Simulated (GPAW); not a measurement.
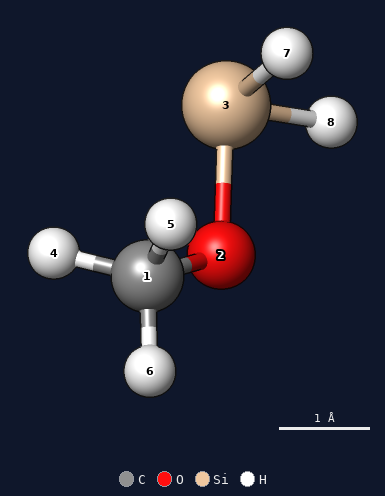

The input geometry (ball-and-stick view, seen at a tilt; atoms are numbered from 1 in the order of the input).

# CH₅OSi (charge −1): property calculation

System: CH₅OSi, charge −1.
Method: PBE/dzp, RKS, scalar-relativistic datasets (GPAW 26.7.0).

The geometry comes from this level: GFN2-xTB.

**Input (run.py)**
```python
from ase import Atoms
from gpaw import GPAW

# Atomic positions
mol = Atoms(['C', 'O', 'Si', 'H', 'H', 'H', 'H', 'H'],
    positions=[[ -0.497110,   0.956740,  -0.216970],
               [ -0.599520,  -0.211900,   0.434560],
               [  0.471770,  -1.456200,  -0.179060],
               [ -0.757450,   0.867050,  -1.292030],
               [  0.528880,   1.376040,  -0.187260],
               [ -1.172130,   1.709050,   0.229470],
               [  1.807550,  -0.853630,   0.245430],
               [  0.218010,  -2.387140,   0.965870]])
mol.center(vacuum=5.5)

# Calculator
calculator = GPAW(mode='lcao',
                  xc='PBE',
                  h=0.18,
                  basis='dzp',
                  charge=-1,
                  maxiter=150,
                  txt='-')
mol.calc = calculator

energy = mol.get_potential_energy()
print(f'Energy: {energy:.5f} eV')
forces = mol.get_forces()
print('Forces (eV/Ang)')
for symbol, f in zip(mol.symbols, forces):
    print(f'{symbol:2} {f[0]:9.4f} {f[1]:9.4f} {f[2]:9.4f}')
homo, lumo = calculator.get_homo_lumo()
print(f'HOMO                    {homo:.3f} eV')
print(f'LUMO = {lumo:.3f} eV')
print(f'Gap: {lumo - homo:.3f} eV')
```

Run on 1 thread of AMD EPYC (Zen 3), 189 GiB of memory available, shared host.

Run as:
```bash
python run.py > run.log
```

**What the program printed**
```
__  _  _
 | _ |_)|_||  |
 |__||  | ||/\| - 26.7.0

units:  Angstrom and eV
cores:  1
OpenMP: False

Versions:
  Python: 3.12.14
  ASE:    3.29.0
  Numpy:  2.5.5
  Scipy:  1.18.1
  Libxc:  7.0.0

Input parameters:
  mode=LCAO(),
  basis={'default': 'dzp'},
  charge=-1,
  h=0.18,
  maxiter=150,
  xc=XC(name='PBE')
          .---------------------------------.
         /|                                 |
        / |                                 |
       /  |                                 |
      /   |                                 |
     /    |                                 |
    /     |                                 |
   /      |                                 |
  /       |                                 |
 *        |                                 |
 |        |                                 |
 |        |         H                       |
 |        |         OH  H H                 |
 |        |          HSi                    |
 |        |                                 |
 |        |                                 |
 |        .---------------------------------.
 |       /                                 /
 |      /                                 /
 |     /                                 /
 |    /                                 /
 |   /                                 /
 |  /                                 /
 | /                                 /
 |/                                 /
 *---------------------------------*

Atoms  # Å, Bohr magnetons
|   | symbol |        x |        y |        z |    initial magnetic moments |
|---|--------|----------|----------|----------|-----------------------------|
| 0 |      C | 6.175020 | 8.843880 | 6.575060 | ( 0.0000,  0.0000,  0.0000) |
| 1 |      O | 6.072610 | 7.675240 | 7.226590 | ( 0.0000,  0.0000,  0.0000) |
| 2 |     Si | 7.143900 | 6.430940 | 6.612970 | ( 0.0000,  0.0000,  0.0000) |
| 3 |      H | 5.914680 | 8.754190 | 5.500000 | ( 0.0000,  0.0000,  0.0000) |
| 4 |      H | 7.201010 | 9.263180 | 6.604770 | ( 0.0000,  0.0000,  0.0000) |
| 5 |      H | 5.500000 | 9.596190 | 7.021500 | ( 0.0000,  0.0000,  0.0000) |
| 6 |      H | 8.479680 | 7.033510 | 7.037460 | ( 0.0000,  0.0000,  0.0000) |
| 7 |      H | 6.890140 | 5.500000 | 7.757900 | ( 0.0000,  0.0000,  0.0000) |

Unit cell  # Å
| periodic |         x |         y |         z |   lengths |    angles |
|----------|-----------|-----------|-----------|-----------|-----------|
|       no | 13.979680 |  0.000000 |  0.000000 | 13.979680 | 90.000000 |
|       no |  0.000000 | 15.096190 |  0.000000 | 15.096190 | 90.000000 |
|       no |  0.000000 |  0.000000 | 13.257900 | 13.257900 | 90.000000 |

Number of symmetries: 1
Symmetry operations  # r_c * U_cc + t_c -> r_c
|   | kind |            matrix            |
|---|------|------------------------------|
| 0 |  E   |  1, 0, 0,  0, 1, 0,  0, 0, 1 |

BZ-sampling:
  Number of BZ points: 1
  Number of IBZ points: 1

  Monkhorst-Pack size: [1, 1, 1]
  Monkhorst-Pack shift: [0, 0, 0]

K-points  # in reciprocal-cell coordinates
|   |                                coordinates |     weight |
|---|--------------------------------------------|------------|
| 0 | (  0.00000000,   0.00000000,   0.00000000) | 1.00000000 |

basis functions: 64
Spin-components: 1 (collinear spins)
Bands:           16
Projectors:      30
Spin-degeneracy: 2
Datatype:        <class 'float'>

  Storage: CPU
  Wave functions: 8_192 bytes (8_192 per core)

Parallelization:
  kpt:    1
  domain: 1
  band:   1

Density:
  Valence electrons: 19.0
  Components: 1
  Grid points: [76 84 72]
  Charge: -1.0  # |e|

Potential:
  Grid points: [76 84 72]

species:
  C:
    name:    Carbon
    Z:       6.0
    valence: 4
    core:    2
    charge:  0.0  # [|e|]
    file:    C.PBE.gz
    compensation charges:
      type: gauss
      rc: 0.20  # [Å]
      lmax: 2
    cutoffs:
      filter: 1.14  # [Å]
      core: 1.14  # [Å]
    projectors
    | kind |    occ | energy [eV] | rcut [Å] |
    |------|--------|-------------|----------|
    |   2s |  2.000 |     -13.751 |    0.635 |
    |   2p |  2.000 |      -5.284 |    0.635 |
    |    s |        |      13.461 |    0.635 |
    |    p |        |      21.927 |    0.635 |
    |    d |        |       0.000 |    0.635 |

    LCAO basis set for C:
      Name: dzp
      File: C.dzp.basis.gz
      Number of radial functions: 5
      Number of spherical harmonics: 13
        l=0, rc=5.5469 Bohr: 2s-sz confined orbital
        l=1, rc=6.6719 Bohr: 2p-sz confined orbital
        l=0, rc=3.0312 Bohr: 2s-dz split-valence wave
        l=1, rc=3.7500 Bohr: 2p-dz split-valence wave
        l=2, rc=6.6719 Bohr: d-type Gaussian polarization
      Number of RI-basis functions 0

  O:
    name:    Oxygen
    Z:       8.0
    valence: 6
    core:    2
    charge:  0.0  # [|e|]
    file:    O.PBE.gz
    compensation charges:
      type: gauss
      rc: 0.21  # [Å]
      lmax: 2
    cutoffs:
      filter: 1.17  # [Å]
      core: 0.83  # [Å]
    projectors
    | kind |    occ | energy [eV] | rcut [Å] |
    |------|--------|-------------|----------|
    |   2s |  2.000 |     -23.961 |    0.688 |
    |   2p |  4.000 |      -9.029 |    0.598 |
    |    s |        |       3.251 |    0.688 |
    |    p |        |      18.182 |    0.598 |
    |    d |        |       0.000 |    0.619 |

    LCAO basis set for O:
      Name: dzp
      File: O.dzp.basis.gz
      Number of radial functions: 5
      Number of spherical harmonics: 13
        l=0, rc=4.3438 Bohr: 2s-sz confined orbital
        l=1, rc=5.3906 Bohr: 2p-sz confined orbital
        l=0, rc=2.2969 Bohr: 2s-dz split-valence wave
        l=1, rc=2.8906 Bohr: 2p-dz split-valence wave
        l=2, rc=5.3906 Bohr: d-type Gaussian polarization
      Number of RI-basis functions 0

  Si:
    name:    Silicon
    Z:       14.0
    valence: 4
    core:    10
    charge:  0.0  # [|e|]
    file:    Si.PBE.gz
    compensation charges:
      type: gauss
      rc: 0.33  # [Å]
      lmax: 2
    cutoffs:
      filter: 1.86  # [Å]
      core: 2.06  # [Å]
    projectors
    | kind |    occ | energy [eV] | rcut [Å] |
    |------|--------|-------------|----------|
    |   3s |  2.000 |     -10.812 |    1.058 |
    |   3p |  2.000 |      -4.081 |    1.058 |
    |    s |        |      16.399 |    1.058 |
    |    p |        |      23.130 |    1.058 |
    |    d |        |       0.000 |    1.058 |

    LCAO basis set for Si:
      Name: dzp
      File: Si.dzp.basis.gz
      Number of radial functions: 5
      Number of spherical harmonics: 13
        l=0, rc=6.8594 Bohr: 3s-sz confined orbital
        l=1, rc=9.0625 Bohr: 3p-sz confined orbital
        l=0, rc=3.8906 Bohr: 3s-dz split-valence wave
        l=1, rc=5.2344 Bohr: 3p-dz split-valence wave
        l=2, rc=9.0625 Bohr: d-type Gaussian polarization
      Number of RI-basis functions 0

  H:
    name:    Hydrogen
    Z:       1.0
    valence: 1
    core:    0
    charge:  0.0  # [|e|]
    file:    H.PBE.gz
    compensation charges:
      type: gauss
      rc: 0.15  # [Å]
      lmax: 2
    cutoffs:
      filter: 0.85  # [Å]
      core: 0.53  # [Å]
    projectors
    | kind |    occ | energy [eV] | rcut [Å] |
    |------|--------|-------------|----------|
    |   1s |  1.000 |      -6.494 |    0.476 |
    |    s |        |      20.717 |    0.476 |
    |    p |        |       0.000 |    0.476 |

    LCAO basis set for H:
      Name: dzp
      File: H.dzp.basis.gz
      Number of radial functions: 3
      Number of spherical harmonics: 5
        l=0, rc=6.4219 Bohr: 1s-sz confined orbital
        l=0, rc=3.6094 Bohr: 1s-dz split-valence wave
        l=1, rc=6.4219 Bohr: p-type Gaussian polarization
      Number of RI-basis functions 0

Reference energy: -11017.275478  # eV

eigensolver:
  <gpaw.new.lcao.eigensolver.LCAOEigensolver object at 0x7f4fd18726f0>
density mixing:
  MSR1-Mixer
  Pratt-step length: 0.05
  Maximum mixing coefficient: 0.75
  Old densities: 10
  SVD Regularization: 0.005
  Good broyden scale: 1.0
  Trust region scale: 1.0
  Backstep threshold: 4.0
  History deletion threshold: 6.0
  Fourier metric: weight=20.0, sigma=0.015

occupation numbers:
  # Zero width

FastPoissonSolver using
    Stencil: 6*3+1=19 point O(h^6) finite-difference Laplacian
    FFT axes: []
    FST axes: [np.int64(2), np.int64(0), np.int64(1)]

xc functional:
  name: PBE with 2 nearest neighbor stencil
interpolation: tri-quintic # 5. degree polynomial

          .---------------------------------.
         /|                                 |
        / |                                 |
       /  |                                 |
      /   |                                 |
     /    |                                 |
    /     |                                 |
   /      |                                 |
  /       |                                 |
 *        |                                 |
 |        |                                 |
 |        |         H                       |
 |        |         OH  H H                 |
 |        |          HSi                    |
 |        |                                 |
 |        |                                 |
 |        .---------------------------------.
 |       /                                 /
 |      /                                 /
 |     /                                 /
 |    /                                 /
 |   /                                 /
 |  /                                 /
 | /                                 /
 |/                                 /
 *---------------------------------*

Atoms  # Å, Bohr magnetons
|   | symbol |        x |        y |        z |    initial magnetic moments |
|---|--------|----------|----------|----------|-----------------------------|
| 0 |      C | 6.175020 | 8.843880 | 6.575060 | ( 0.0000,  0.0000,  0.0000) |
| 1 |      O | 6.072610 | 7.675240 | 7.226590 | ( 0.0000,  0.0000,  0.0000) |
| 2 |     Si | 7.143900 | 6.430940 | 6.612970 | ( 0.0000,  0.0000,  0.0000) |
| 3 |      H | 5.914680 | 8.754190 | 5.500000 | ( 0.0000,  0.0000,  0.0000) |
| 4 |      H | 7.201010 | 9.263180 | 6.604770 | ( 0.0000,  0.0000,  0.0000) |
| 5 |      H | 5.500000 | 9.596190 | 7.021500 | ( 0.0000,  0.0000,  0.0000) |
| 6 |      H | 8.479680 | 7.033510 | 7.037460 | ( 0.0000,  0.0000,  0.0000) |
| 7 |      H | 6.890140 | 5.500000 | 7.757900 | ( 0.0000,  0.0000,  0.0000) |

Unit cell  # Å
| periodic |         x |         y |         z |   lengths |    angles |
|----------|-----------|-----------|-----------|-----------|-----------|
|       no | 13.979680 |  0.000000 |  0.000000 | 13.979680 | 90.000000 |
|       no |  0.000000 | 15.096190 |  0.000000 | 15.096190 | 90.000000 |
|       no |  0.000000 |  0.000000 | 13.257900 | 13.257900 | 90.000000 |

Number of symmetries: 1
Symmetry operations  # r_c * U_cc + t_c -> r_c
|   | kind |            matrix            |
|---|------|------------------------------|
| 0 |  E   |  1, 0, 0,  0, 1, 0,  0, 0, 1 |

BZ-sampling:
  Number of BZ points: 1
  Number of IBZ points: 1

  Monkhorst-Pack size: [1, 1, 1]
  Monkhorst-Pack shift: [0, 0, 0]

K-points  # in reciprocal-cell coordinates
|   |                                coordinates |     weight |
|---|--------------------------------------------|------------|
| 0 | (  0.00000000,   0.00000000,   0.00000000) | 1.00000000 |

basis functions: 64
Spin-components: 1 (collinear spins)
Bands:           16
Projectors:      30
Spin-degeneracy: 2
Datatype:        <class 'float'>

  Storage: CPU
  Wave functions: 8_192 bytes (8_192 per core)

Parallelization:
  kpt:    1
  domain: 1
  band:   1

Density:
  Valence electrons: 19.0
  Components: 1
  Grid points: [76 84 72]
  Charge: -1.0  # |e|

Potential:
  Grid points: [76 84 72]

species:
  C:
    name:    Carbon
    Z:       6.0
    valence: 4
    core:    2
    charge:  0.0  # [|e|]
    file:    C.PBE.gz
    compensation charges:
      type: gauss
      rc: 0.20  # [Å]
      lmax: 2
    cutoffs:
      filter: 1.14  # [Å]
      core: 1.14  # [Å]
    projectors
    | kind |    occ | energy [eV] | rcut [Å] |
    |------|--------|-------------|----------|
    |   2s |  2.000 |     -13.751 |    0.635 |
    |   2p |  2.000 |      -5.284 |    0.635 |
    |    s |        |      13.461 |    0.635 |
    |    p |        |      21.927 |    0.635 |
    |    d |        |       0.000 |    0.635 |

    LCAO basis set for C:
      Name: dzp
      File: C.dzp.basis.gz
      Number of radial functions: 5
      Number of spherical harmonics: 13
        l=0, rc=5.5469 Bohr: 2s-sz confined orbital
        l=1, rc=6.6719 Bohr: 2p-sz confined orbital
        l=0, rc=3.0312 Bohr: 2s-dz split-valence wave
        l=1, rc=3.7500 Bohr: 2p-dz split-valence wave
        l=2, rc=6.6719 Bohr: d-type Gaussian polarization
      Number of RI-basis functions 0

  O:
    name:    Oxygen
    Z:       8.0
    valence: 6
    core:    2
    charge:  0.0  # [|e|]
    file:    O.PBE.gz
    compensation charges:
      type: gauss
      rc: 0.21  # [Å]
      lmax: 2
    cutoffs:
      filter: 1.17  # [Å]
      core: 0.83  # [Å]
    projectors
    | kind |    occ | energy [eV] | rcut [Å] |
    |------|--------|-------------|----------|
    |   2s |  2.000 |     -23.961 |    0.688 |
    |   2p |  4.000 |      -9.029 |    0.598 |
    |    s |        |       3.251 |    0.688 |
    |    p |        |      18.182 |    0.598 |
    |    d |        |       0.000 |    0.619 |

    LCAO basis set for O:
      Name: dzp
      File: O.dzp.basis.gz
      Number of radial functions: 5
      Number of spherical harmonics: 13
        l=0, rc=4.3438 Bohr: 2s-sz confined orbital
        l=1, rc=5.3906 Bohr: 2p-sz confined orbital
        l=0, rc=2.2969 Bohr: 2s-dz split-valence wave
        l=1, rc=2.8906 Bohr: 2p-dz split-valence wave
        l=2, rc=5.3906 Bohr: d-type Gaussian polarization
      Number of RI-basis functions 0

  Si:
    name:    Silicon
    Z:       14.0
    valence: 4
    core:    10
    charge:  0.0  # [|e|]
    file:    Si.PBE.gz
    compensation charges:
      type: gauss
      rc: 0.33  # [Å]
      lmax: 2
    cutoffs:
      filter: 1.86  # [Å]
      core: 2.06  # [Å]
    projectors
    | kind |    occ | energy [eV] | rcut [Å] |
    |------|--------|-------------|----------|
    |   3s |  2.000 |     -10.812 |    1.058 |
    |   3p |  2.000 |      -4.081 |    1.058 |
    |    s |        |      16.399 |    1.058 |
    |    p |        |      23.130 |    1.058 |
    |    d |        |       0.000 |    1.058 |

    LCAO basis set for Si:
      Name: dzp
      File: Si.dzp.basis.gz
      Number of radial functions: 5
      Number of spherical harmonics: 13
        l=0, rc=6.8594 Bohr: 3s-sz confined orbital
        l=1, rc=9.0625 Bohr: 3p-sz confined orbital
        l=0, rc=3.8906 Bohr: 3s-dz split-valence wave
        l=1, rc=5.2344 Bohr: 3p-dz split-valence wave
        l=2, rc=9.0625 Bohr: d-type Gaussian polarization
      Number of RI-basis functions 0

  H:
    name:    Hydrogen
    Z:       1.0
    valence: 1
    core:    0
    charge:  0.0  # [|e|]
    file:    H.PBE.gz
    compensation charges:
      type: gauss
      rc: 0.15  # [Å]
      lmax: 2
    cutoffs:
      filter: 0.85  # [Å]
      core: 0.53  # [Å]
    projectors
    | kind |    occ | energy [eV] | rcut [Å] |
    |------|--------|-------------|----------|
    |   1s |  1.000 |      -6.494 |    0.476 |
    |    s |        |      20.717 |    0.476 |
    |    p |        |       0.000 |    0.476 |

    LCAO basis set for H:
      Name: dzp
      File: H.dzp.basis.gz
      Number of radial functions: 3
      Number of spherical harmonics: 5
        l=0, rc=6.4219 Bohr: 1s-sz confined orbital
        l=0, rc=3.6094 Bohr: 1s-dz split-valence wave
        l=1, rc=6.4219 Bohr: p-type Gaussian polarization
      Number of RI-basis functions 0

Reference energy: -11017.275478  # eV

eigensolver:
  <gpaw.new.lcao.eigensolver.LCAOEigensolver object at 0x7f4fcf797f50>
density mixing:
  MSR1-Mixer
  Pratt-step length: 0.05
  Maximum mixing coefficient: 0.75
  Old densities: 10
  SVD Regularization: 0.005
  Good broyden scale: 1.0
  Trust region scale: 1.0
  Backstep threshold: 4.0
  History deletion threshold: 6.0
  Fourier metric: weight=20.0, sigma=0.015

occupation numbers:
  # Zero width

FastPoissonSolver using
    Stencil: 6*3+1=19 point O(h^6) finite-difference Laplacian
    FFT axes: []
    FST axes: [np.int64(2), np.int64(0), np.int64(1)]

xc functional:
  name: PBE with 2 nearest neighbor stencil
interpolation: tri-quintic # 5. degree polynomial

Initialization done in: 51.797 s

convergence criteria:
- Maximum [total energy] change in last 3 cyles: 0.0005 eV / valence electron
- Maximum integral of absolute [dens]ity change: 0.0001 electrons / valence electron
- Maximum integral of absolute [eigenst]ate change: 4e-08 eV^2 / valence electron
maximum number of iterations: 150

SCF iterations
|iter     |     time |      energy | eigst |  dens |
|---------|----------|-------------|-------|-------|
|iter:   1| 00:00:52 |  -37.932861 |      c|       |
|iter:   2| 00:00:59 |  -37.768473 |      c| -0.77 |
|iter:   3| 00:01:05 |  -36.878607 |      c| -0.80 |
|iter:   4| 00:01:09 |  -36.869449 |      c| -1.41 |
|iter:   5| 00:01:14 |  -36.869320c|      c| -2.02 |
|iter:   6| 00:01:18 |  -36.869309c|      c| -2.54 |
|iter:   7| 00:01:23 |  -36.869300c|      c| -3.12 |
|iter:   8| 00:01:25 |  -36.869302c|      c| -3.57 |
|iter:   9| 00:01:30 |  -36.869303c|      c| -4.05c|

Converged in 9 steps
SCF loop duration: 37.864 s (4.207 s/step)
Energy contributions relative to reference atoms: (reference = -11017.275478)

Energy contributions:
  Kinetic:          43.840187
  Coulomb:         -38.843908
  Zero:              0.245263
  External:          0.000000
  Xc:              -42.110846
  Entropy:           0.000000
  Spinorbit:         0.000000
  ----------------------------
  Free energy:     -36.869303
  Extrapolated:    -36.869303

dipole moment: (-6.931248, -6.711314, -6.705790)  # |e|*Ang

Fermi level: 3.836
Eigenvalues  # (at kpt = [0.000, 0.000, 0.000])
| band index |      eig [eV] | occ [0-2] |
|------------|---------------|-----------|
|          0 |       -19.559 |     2.000 |
|        ... |               |           |
|          2 |        -7.149 |     2.000 |
|          3 |        -5.637 |     2.000 |
|          4 |        -5.575 |     2.000 |
|          5 |        -4.125 |     2.000 |
|          6 |        -1.714 |     2.000 |
|          7 |        -1.308 |     2.000 |
|          8 |        -0.500 |     2.000 |
|          9 |         2.097 |     2.000 |
|         10 |         5.575 |     0.000 |
|         11 |         6.693 |     0.000 |
|         12 |         7.174 |     0.000 |
|         13 |         8.028 |     0.000 |
|         14 |         8.359 |     0.000 |
|         15 |         8.509 |     0.000 |

Gap: 3.478 eV
Transition (v -> c):
  (s=0, k=0, n=9, [0.00, 0.00, 0.00]) -> (s=0, k=0, n=10, [0.00, 0.00, 0.00])
No difference between direct/indirect transitions
vacuum-level: 0.000  # V
Energy: -36.86930 eV

Forces  # eV/Ang
|        x |        y |        z |
|----------|----------|----------|
| -0.08440 |  1.14417 | -0.58892 |  # C    0
| -0.77533 | -1.24922 |  1.69676 |  # O    1
| -0.09883 | -0.76649 | -1.92189 |  # Si   2
| -0.13191 |  0.13364 | -0.89309 |  # H    3
|  0.71361 |  0.48948 | -0.03490 |  # H    4
| -0.41705 |  0.56797 |  0.21587 |  # H    5
|  0.65700 |  0.19110 |  0.54000 |  # H    6
|  0.11433 | -0.51175 |  0.93748 |  # H    7

Force computation time: 1.454  # s
Forces (eV/Ang)
C    -0.0844    1.1442   -0.5889
O    -0.7753   -1.2492    1.6968
Si   -0.0988   -0.7665   -1.9219
H    -0.1319    0.1336   -0.8931
H     0.7136    0.4895   -0.0349
H    -0.4171    0.5680    0.2159
H     0.6570    0.1911    0.5400
H     0.1143   -0.5118    0.9375
HOMO                    2.097 eV
LUMO = 5.575 eV
Gap: 3.478 eV
```

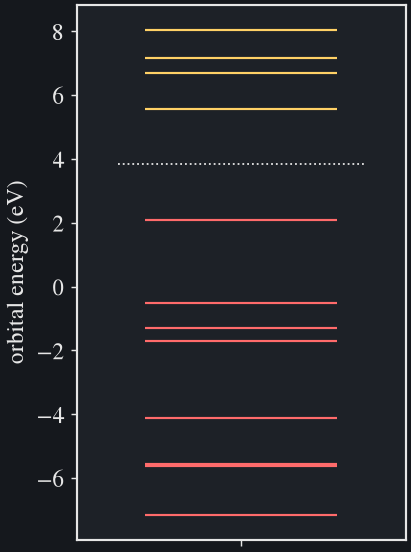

Orbital energies near the frontier; the dotted line parts filled from empty levels, and levels within 0.02 eV of each other stand side by side. Highest filled 2.10 eV, lowest empty 5.57 eV, 3.47 eV apart.

**Key numbers**

| quantity | value |
| --- | --- |
| outcome | converged |
| energy relative to the program's reference atoms | −36.8693 eV |
| basis functions | 64 |
| largest force | 2.245 eV/Å |
| HOMO | 2.10 eV |
| LUMO | 5.57 eV |
| wall time | 94 s |
| peak memory | 1.1 GiB |

**Notes**

Further notes kept with the run: highest occupied level above vacuum.
